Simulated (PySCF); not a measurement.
# C₂H₉PSi₂: geometry relaxation

The run: geometry relaxation of C₂H₉PSi₂. Method and program: PBE0-D3(BJ)/def2-SVP geometry optimisation, gas phase (PySCF 2.14.0).

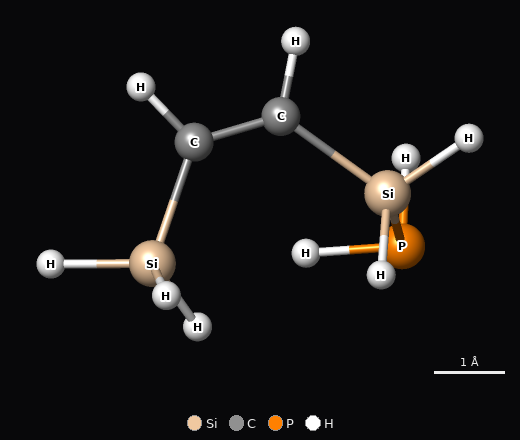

The starting structure (ball-and-stick view, seen at a tilt). Bond lengths as drawn: C–C 1.32 Å, C–H 1.11 Å, C–Si 1.86 to 1.91 Å, H–P 1.39 to 1.41 Å, H–Si 1.46 to 1.49 Å and P–Si 2.22 Å.

## The input
```
{"job": {"xc": "PBE0", "basis": "def2-SVP", "d3": "d3bj", "grid": 1, "shake": 0.01, "kind": "geom"}, "charge": 0, "multiplicity": 1}
Si    -1.875240     0.825670    -0.537910
C     -1.123560     0.150990     1.024560
C     -0.056770    -0.621210     1.099810
Si     1.083020    -1.204590    -0.321240
P      2.597310     0.315360    -0.895660
H     -2.734930    -0.172320    -1.170080
H     -0.848670     1.289030    -1.478740
H     -2.710760     2.001030    -0.160310
H     -1.622390     0.425370     1.972990
H      0.290350    -0.940960     2.104910
H      1.766390    -2.409620     0.129580
H      0.276900    -1.490340    -1.519100
H      1.780410     1.435020    -0.630760
H      3.170790     0.381480     0.374180
```

The first line tells a small driver script what to run in PySCF; the rest is the geometry in Å.

Launched with:
```bash
OMP_NUM_THREADS=1 python <driver script> task.json out
```

## The program's output
```
step   0  E = -1001.11529815  max force = 0.036489
step   1  E = -1001.11993330  max force = 0.005248
step   2  E = -1001.12016950  max force = 0.001202
step   3  E = -1001.12022203  max force = 0.000997
step   4  E = -1001.12024854  max force = 0.001057
step   5  E = -1001.12025208  max force = 0.000727
step   6  E = -1001.12026787  max force = 0.000450
step   7  E = -1001.12028158  max force = 0.000392
optimisation converged
```

## Trajectory as extended XYZ (Å, eV, eV/Å), 8 frames, from step=0 to step=7
```
14
Properties=species:S:1:pos:R:3:forces:R:3 step=0 energy=-27241.73483
Si   -1.8752    0.8257   -0.5379   -0.2231   0.4949   0.4658
C    -1.1236    0.1510    1.0246   -1.1346   0.7538   0.3132
C    -0.0568   -0.6212    1.0998    1.8763  -1.1544   0.1482
Si    1.0830   -1.2046   -0.3212   -1.0407   0.5620   0.7086
P     2.5973    0.3154   -0.8957    0.4608   0.1601  -0.8233
H    -2.7349   -0.1723   -1.1701   -0.3580  -0.4315  -0.3657
H    -0.8487    1.2890   -1.4787    0.3880   0.0591  -0.3751
H    -2.7108    2.0010   -0.1603   -0.0833   0.0736  -0.0391
H    -1.6224    0.4254    1.9730    0.0271  -0.0441  -0.2007
H     0.2903   -0.9410    2.1049   -0.1211   0.0715  -0.2452
H     1.7664   -2.4096    0.1296    0.3905  -0.5878   0.1277
H     0.2769   -1.4903   -1.5191   -0.2305  -0.1265  -0.3680
H     1.7804    1.4350   -0.6308   -0.3263   0.2339  -0.0487
H     3.1708    0.3815    0.3742    0.3749  -0.0648   0.7024
14
Properties=species:S:1:pos:R:3:forces:R:3 step=1 energy=-27241.86096
Si   -1.7789    0.8672   -0.4416   -0.0165  -0.0131  -0.1808
C    -0.9449    0.2128    1.1074    0.1633  -0.0999   0.1060
C     0.1534   -0.5712    1.1497   -0.2699   0.0820  -0.1324
Si    1.0893   -1.2270   -0.3396    0.2265  -0.0623   0.0641
P     2.7274    0.2004   -1.0137   -0.0383   0.0452   0.1133
H    -2.6629   -0.1525   -1.0919    0.0217   0.0006   0.0587
H    -0.7430    1.2745   -1.4435   -0.0272   0.0035   0.0146
H    -2.6147    2.0560   -0.0978    0.0194   0.0056   0.0320
H    -1.3803    0.5288    2.0663   -0.0128  -0.0063   0.0128
H     0.5495   -0.8489    2.1363    0.0319  -0.0150   0.0302
H     1.7796   -2.5033    0.0381   -0.0688   0.0524  -0.0285
H     0.1845   -1.4949   -1.5010   -0.0168   0.0637   0.0591
H     1.8926    1.3518   -0.8404    0.0663  -0.0418  -0.0216
H     3.2851    0.2989    0.3073   -0.0788  -0.0144  -0.1277
14
Properties=species:S:1:pos:R:3:forces:R:3 step=2 energy=-27241.86739
Si   -1.7955    0.8542   -0.4447   -0.0054   0.0206  -0.0521
C    -0.9475    0.2193    1.1083    0.0467  -0.0044  -0.0310
C     0.1475   -0.5646    1.1388   -0.0618  -0.0201   0.0562
Si    1.1015   -1.2132   -0.3410    0.0612   0.0157   0.0013
P     2.7550    0.1984   -1.0041   -0.0213  -0.0290   0.0194
H    -2.6895   -0.1780   -1.0558   -0.0005  -0.0093   0.0265
H    -0.7772    1.2475   -1.4678   -0.0089   0.0056   0.0056
H    -2.6218    2.0487   -0.0977    0.0037   0.0086   0.0036
H    -1.3767    0.5381    2.0697   -0.0191  -0.0378  -0.0096
H     0.5416   -0.8510    2.1251    0.0402   0.0152   0.0084
H     1.7628   -2.5028    0.0251   -0.0150   0.0036  -0.0042
H     0.1925   -1.4479   -1.5029   -0.0190   0.0222  -0.0058
H     1.9450    1.3633   -0.8340   -0.0025  -0.0004  -0.0100
H     3.2989    0.2804    0.3164    0.0018   0.0093  -0.0082
14
Properties=species:S:1:pos:R:3:forces:R:3 step=3 energy=-27241.86881
Si   -1.7950    0.8490   -0.4507    0.0170  -0.0026   0.0091
C    -0.9437    0.2147    1.1037   -0.0323   0.0162   0.0321
C     0.1511   -0.5665    1.1493    0.0513  -0.0295  -0.0122
Si    1.1030   -1.2051   -0.3358    0.0138   0.0200   0.0029
P     2.7562    0.1998   -1.0059    0.0026  -0.0388  -0.0251
H    -2.6880   -0.1909   -1.0476   -0.0119  -0.0058   0.0018
H    -0.7844    1.2465   -1.4785   -0.0030   0.0052  -0.0021
H    -2.6222    2.0417   -0.0977    0.0052  -0.0011   0.0010
H    -1.3849    0.5253    2.0620   -0.0283   0.0007  -0.0005
H     0.5478   -0.8496    2.1367   -0.0176   0.0267  -0.0158
H     1.7529   -2.5024    0.0155    0.0129  -0.0244  -0.0062
H     0.1808   -1.4188   -1.4914   -0.0108   0.0074  -0.0146
H     1.9551    1.3691   -0.8332   -0.0224   0.0117  -0.0037
H     3.3079    0.2797    0.3091    0.0235   0.0141   0.0333
14
Properties=species:S:1:pos:R:3:forces:R:3 step=4 energy=-27241.86954
Si   -1.8054    0.8501   -0.4484    0.0154  -0.0151   0.0228
C    -0.9475    0.2125    1.1013   -0.0281  -0.0066  -0.0020
C     0.1516   -0.5636    1.1448    0.0544  -0.0051   0.0030
Si    1.1129   -1.2046   -0.3348   -0.0334   0.0242   0.0007
P     2.7707    0.1924   -1.0050    0.0111  -0.0154  -0.0097
H    -2.6992   -0.1921   -1.0407   -0.0096   0.0016  -0.0064
H    -0.8033    1.2576   -1.4802    0.0021  -0.0032  -0.0040
H    -2.6340    2.0385   -0.0847    0.0008  -0.0006  -0.0019
H    -1.3947    0.5138    2.0600   -0.0042   0.0074  -0.0015
H     0.5476   -0.8414    2.1333   -0.0102   0.0023  -0.0014
H     1.7574   -2.5049    0.0184    0.0018  -0.0117  -0.0019
H     0.1923   -1.4141   -1.4936    0.0042   0.0064  -0.0082
H     1.9674    1.3629   -0.8461   -0.0119   0.0052  -0.0039
H     3.3206    0.2852    0.3111    0.0076   0.0105   0.0145
14
Properties=species:S:1:pos:R:3:forces:R:3 step=5 energy=-27241.86963
Si   -1.8022    0.8366   -0.4468   -0.0185   0.0061   0.0233
C    -0.9495    0.2093    1.1093   -0.0053  -0.0262  -0.0374
C     0.1539   -0.5616    1.1503    0.0196   0.0224   0.0083
Si    1.1102   -1.1931   -0.3371   -0.0271  -0.0139   0.0094
P     2.7733    0.1969   -1.0057    0.0134   0.0152   0.0157
H    -2.6992   -0.2081   -1.0313   -0.0004   0.0085  -0.0073
H    -0.7996    1.2376   -1.4807    0.0002  -0.0054   0.0009
H    -2.6285    2.0288   -0.0907   -0.0061   0.0038  -0.0060
H    -1.4040    0.5097    2.0652    0.0197  -0.0070  -0.0032
H     0.5515   -0.8397    2.1374    0.0062  -0.0074   0.0118
H     1.7477   -2.5022    0.0012   -0.0097   0.0054  -0.0043
H     0.1844   -1.3843   -1.4962    0.0177   0.0003   0.0087
H     1.9695    1.3684   -0.8488    0.0066  -0.0053  -0.0045
H     3.3291    0.2940    0.3094   -0.0163   0.0034  -0.0153
14
Properties=species:S:1:pos:R:3:forces:R:3 step=6 energy=-27241.87006
Si   -1.8094    0.8387   -0.4455   -0.0006   0.0009   0.0079
C    -0.9485    0.2078    1.1045   -0.0090  -0.0231  -0.0087
C     0.1557   -0.5619    1.1474    0.0117   0.0210  -0.0018
Si    1.1147   -1.1952   -0.3367   -0.0165  -0.0109   0.0037
P     2.7788    0.1952   -1.0033    0.0109   0.0087   0.0129
H    -2.7095   -0.2032   -1.0303    0.0004   0.0048  -0.0020
H    -0.8111    1.2418   -1.4829    0.0004  -0.0052  -0.0013
H    -2.6342    2.0303   -0.0838   -0.0020   0.0006  -0.0011
H    -1.4001    0.5075    2.0617    0.0069  -0.0018   0.0020
H     0.5520   -0.8386    2.1357    0.0046  -0.0023   0.0045
H     1.7516   -2.5032    0.0056   -0.0066   0.0039  -0.0048
H     0.1934   -1.3892   -1.4983    0.0087   0.0026   0.0033
H     1.9736    1.3664   -0.8519    0.0030  -0.0034  -0.0044
H     3.3294    0.2959    0.3134   -0.0120   0.0042  -0.0101
14
Properties=species:S:1:pos:R:3:forces:R:3 step=7 energy=-27241.87043
Si   -1.8161    0.8339   -0.4420    0.0021   0.0029  -0.0028
C    -0.9491    0.2015    1.1038   -0.0062  -0.0147   0.0012
C     0.1597   -0.5615    1.1456   -0.0031   0.0202   0.0013
Si    1.1198   -1.1921   -0.3381   -0.0044  -0.0113  -0.0031
P     2.7862    0.1977   -1.0010    0.0088   0.0070   0.0106
H    -2.7214   -0.2047   -1.0244    0.0013   0.0011   0.0008
H    -0.8220    1.2360   -1.4837    0.0004  -0.0050  -0.0003
H    -2.6374    2.0269   -0.0764    0.0002  -0.0012   0.0016
H    -1.4002    0.4984    2.0622    0.0034  -0.0025   0.0029
H     0.5572   -0.8360    2.1342    0.0075  -0.0028  -0.0003
H     1.7534   -2.5022    0.0026   -0.0033   0.0041  -0.0037
H     0.2023   -1.3823   -1.5029    0.0011   0.0014   0.0016
H     1.9768    1.3676   -0.8630    0.0011  -0.0022  -0.0040
H     3.3274    0.3092    0.3184   -0.0091   0.0030  -0.0057
```

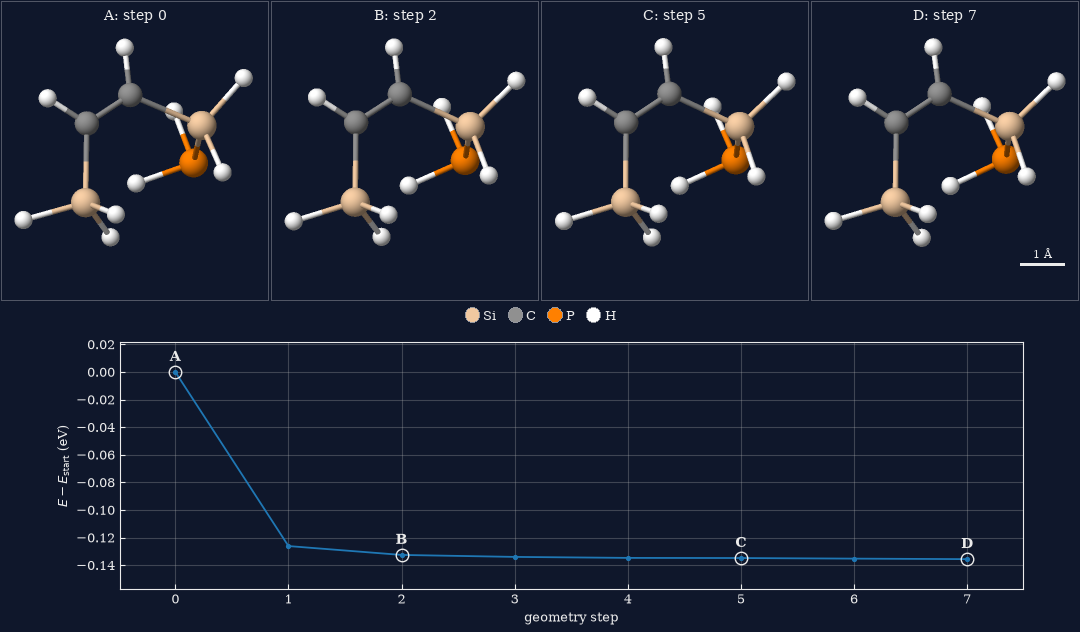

Frames of the relaxation (ball-and-stick view, seen at a tilt) above the curves, on which the letters mark them (steps are counted from 0).

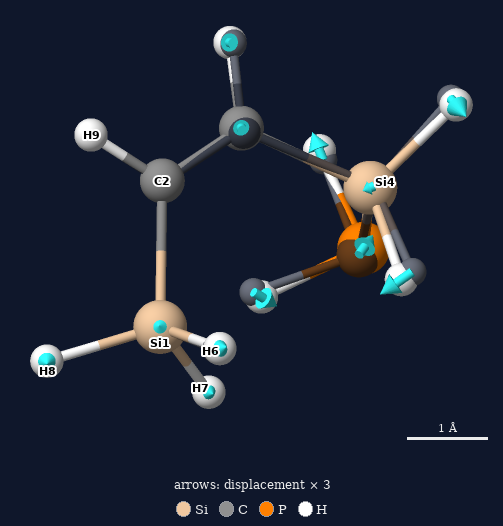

Start (faint) and end (solid) with the displacements as teal arrows, magnified 3 times (ball-and-stick view, seen at a tilt). The two geometries are laid on each other by the best rigid fit. After 7 geometry steps the energy has fallen by 0.136 eV. Largest force component: 1.9 eV/Å at the start, 0.02 eV/Å at the end. The largest move after the best rigid fit is that of H12, 0.17 Å. Largest moves by element: H 0.17 Å, P 0.14 Å, C 0.07 Å, Si 0.05 Å. Among the contacts that change: Si4–P5 2.221 → 2.269 Å, Si4–H11 1.457 → 1.495 Å, C3–Si4 1.913 → 1.876 Å, P5–H14 1.395 → 1.430 Å. Among the angles that change: Si4–C3–H10 113.5° → 116.2°, Si4–P5–H13 95.7° → 93.3°, C2–C3–Si4 128.2° → 126.0°. (Atoms are counted from 1 in the order of the input.)

## Results in brief

```json
{"quantity": "outcome", "value": "converged"}
{"quantity": "total energy", "value": "−1001.120282 hartree"}
{"quantity": "dipole moment", "value": "1.55 D"}
{"quantity": "point group", "value": "C1"}
{"quantity": "hardware", "value": "1 CPU thread, shared host"}
{"quantity": "wall time", "value": "100 s"}
{"quantity": "peak memory", "value": "0.5 GiB"}
```

Hardware: one thread of Arm Neoverse V1. The machine was shared with other jobs.
